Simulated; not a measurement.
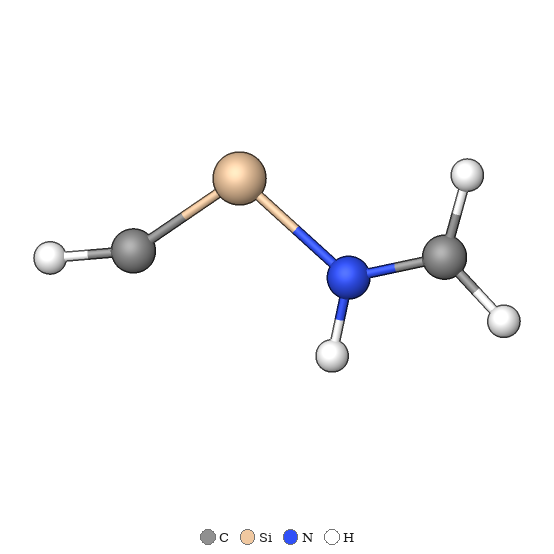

State: charge +1, singlet. The geometry was computed by an optimisation with PBE0-D4/def2-TZVP. No frequency run is at hand to confirm it as a minimum. Level of theory: RHF-CCSD(T), frozen core/def2-TZVPP.

Predict the main results.

The species is C₂H₄NSi⁺.
- T1 diagnostic: 0.057

Run time: the CCSD(T)/def2-TZVPP run behind this (8 atoms in its input) took 57 s on 2 threads of Arm Neoverse V1. The host was shared, and the program was a development build.
